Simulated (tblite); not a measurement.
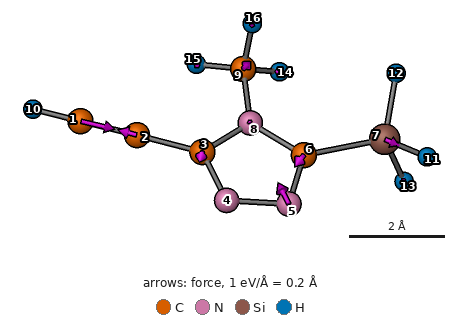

Starting geometry of C₅H₇N₃Si with the computed forces as purple arrows. A ball-and-stick model, seen from a free direction.

Theory: GFN2-xTB geometry optimisation, gas phase (tblite). 

> Is this structure relaxed? If not, where do the atoms go?

It isn't relaxed: the largest force vector, on C1, is 3.87 eV/Å. The final displacements have little in common with the starting forces (cosine between the two patterns 0.10). The atom that moves furthest after the best rigid fit is H13 (0.83 Å). By element the largest moves are H 0.83 Å, N 0.27 Å, C 0.15 Å, Si 0.08 Å. Some distances before and after: N5–C6 1.362 → 1.312 Å, Si7–H11 1.493 → 1.453 Å, C1–C2 1.237 → 1.201 Å, C6–Si7 1.836 → 1.871 Å. Among the angles between lasting bonds that change: H11–Si7–H13 104.4° → 112.3°, C6–Si7–H12 113.4° → 107.5°, N8–C9–H15 114.4° → 109.0°. Among other motions, torsion angles change about C6–Si7 by about 35°. Over 81 geometry steps the energy falls by 37.0 kJ/mol. Cost: 0.58 s on 1 thread of Arm Neoverse V1, with other jobs on the host.
